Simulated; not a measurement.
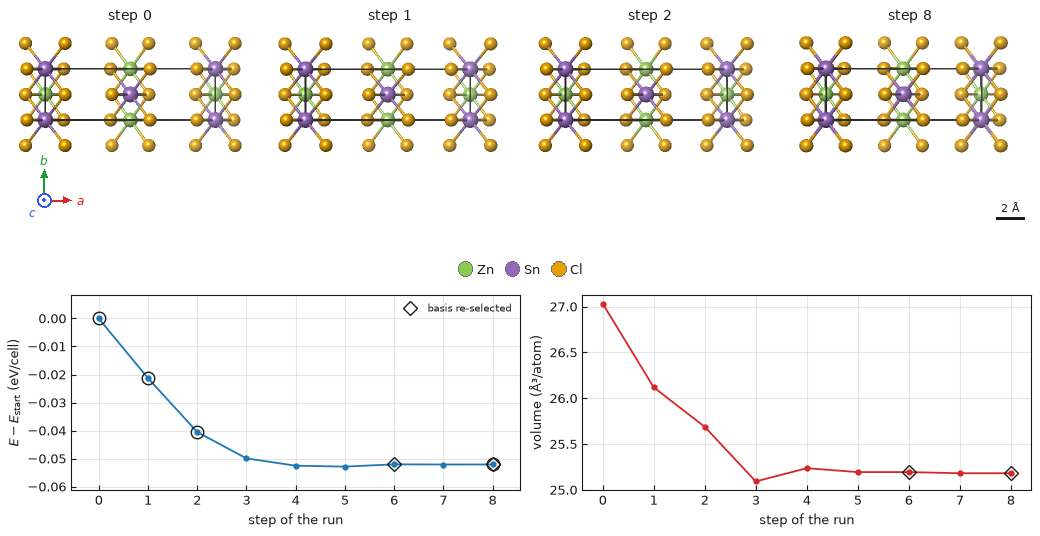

Frames of a relaxation of a crystal of ZnSnCl4 (built on the CaPbI4-12 type type), marked on the history of the run. A ball-and-stick model of the conventional cell (2 times the calculation's cell), seen along the c axis. Lengths and directions refer to the drawn axes.

Level of theory: DFT, r2SCAN+rVV10, plane waves, PAW. (plane-wave cutoff 500 eV; k-point mesh 6 × 6 × 4; occupations fermi dirac; smearing width 0.03 eV; no spin polarisation; cell and atoms relaxed; force threshold 0.01 eV/Å; at most 120 steps)

Question: What happens along the run?

Answer: The energy falls by 52.1 meV per cell of the calculation in 6 accepted moves (8 points after the start). Largest force component: 0.13 eV/Å at the start, 0.00057 eV/Å at the end. Pressure: 0.30 GPa at the start and −0.01 GPa at the end. The SCF was repeated twice at an unchanged geometry on a basis and grid sized afresh for the cell, which shifted the energy by 0.8 meV per cell of the calculation at most. The largest moves relative to the cell, 0.13 Å, are those of Cl atoms. Sn and Zn stay in place. The volume changes by −6.8 %, with a 14.155 → 13.155 Å (−7.1 %), b 3.760 → 3.787 Å (+0.7 %), c 6.894 → 6.942 Å (+0.7 %), β 117.9° → 119.1°. Among the contacts that change: Cl–Zn 2.514 → 2.541 Å, Cl–Sn 2.824 → 2.845 Å, Cl–Zn 2.420 → 2.404 Å, Cl–Sn 2.819 → 2.826 Å. The space group stays C2/m (No. 12). Energy changes below include the shifts from bases selected anew. From step 0 to 1: Cl atoms move most (0.09 Å), volume −3.4 %, energy −21.3 meV per cell of the calculation. From step 1 to 2: Cl atoms move most (0.02 Å), volume −1.7 %, energy −19.2 meV per cell of the calculation. From step 2 to 8: Cl atoms move most (0.05 Å), volume −2.0 %, energy −11.6 meV per cell of the calculation.

| step | E − E(0), meV/atom | largest force component, eV/Å | pressure, GPa | volume, Å³/atom | note |
| --- | --- | --- | --- | --- | --- |
| 0 | 0.00 | 0.1312 | 0.30 | 27.033 |  |
| 1 | -3.55 | 0.1941 | -0.62 | 26.120 |  |
| 2 | -6.75 | 0.0762 | -0.28 | 25.688 |  |
| 3 | -8.32 | 0.0653 | 0.09 | 25.093 |  |
| 4 | -8.75 | 0.0278 | 0.01 | 25.237 |  |
| 5 | -8.81 | 0.0072 | -0.03 | 25.194 |  |
| 6 | -8.67 | 0.0071 | -0.04 | 25.194 | same geometry, new basis |
| 7 | -8.68 | 0.0006 | -0.01 | 25.182 |  |
| 8 | -8.68 | 0.0006 | -0.01 | 25.182 | same geometry, new basis |

Time and hardware: the r2SCAN+rVV10 relaxation behind this (6 atoms in its input) took 3.6 min on 2 threads of Arm Neoverse V2, with a peak memory of 1.6 GiB. Command: `dft run input.yaml --threads 2 --pin off --max-ram 2211MiB --backend cpu --events-out ev --progress --plain --runs-dir out`. The host was shared, and the program was a development build.
